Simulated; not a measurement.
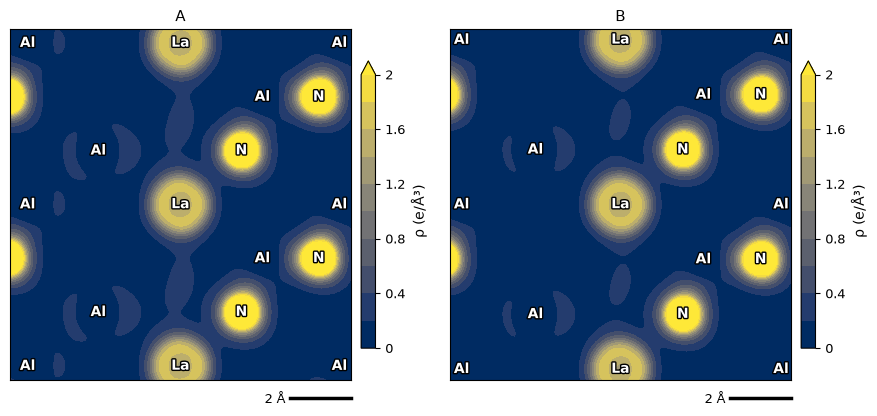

LaAl$_{3}$N$_{2}$. The valence charge density (pseudo) of two cells that differ in size, on the (110) plane of each (indices in the axes of the calculation cell), at one length scale and on one colour scale: B has 15.1 Å³ an atom and A 14.2.

Space group P3m1; a generated structure, not necessarily the stable one.

Theory: DFT PBE, scalar-relativistic, plane waves, PAW.

The density is the valence pseudo-density of a PAW calculation; it isn't the true density close to the nuclei.

The larger cell:

```cif
data_structure
_symmetry_space_group_name_H-M 'P 1'
_symmetry_Int_Tables_number 1
_cell_length_a 3.1447
_cell_length_b 3.1447
_cell_length_c 10.5698
_cell_angle_alpha 90.000
_cell_angle_beta 90.000
_cell_angle_gamma 120.000
_cell_volume 90.52
loop_
_atom_site_label
_atom_site_type_symbol
_atom_site_fract_x
_atom_site_fract_y
_atom_site_fract_z
_atom_site_occupancy
La1 La 0.00000 0.00000 0.97726 1
Al1 Al 0.66667 0.33333 0.23829 1
Al2 Al 0.00000 0.00000 0.48127 1
Al3 Al 0.33333 0.66667 0.71241 1
N1 N 0.66667 0.33333 0.41727 1
N2 N 0.33333 0.66667 0.17350 1
```

The smaller cell: a = 3.086 Å, b = 3.086 Å, c = 10.319 Å, α = 90.00°, β = 90.00°, γ = 120.00°.

> What changes from the larger cell to the smaller?

From the larger cell to the smaller, the shortest Al–N contact goes from 1.89 to 1.86 Å; La–N goes from 2.76 to 2.70 Å, and the density at its midpoint from 0.25 to 0.28 e/Å³; the pressure goes from 0.0 to 7 GPa.

Wall-clock times with 6 atoms in the input: PBE fixed-volume relaxation, 28 s; PBE cell relaxation, 35 s. They ran on one thread of AMD EPYC 9R45 (Zen 5). Launch command: `dft run input.yaml --threads 1 --pin off --max-ram 2560MiB --backend cpu --events-out ev --progress --plain --runs-dir out`. Each time covers all that its run computed. The hosts were shared, so the times are rough. The program was a development build.
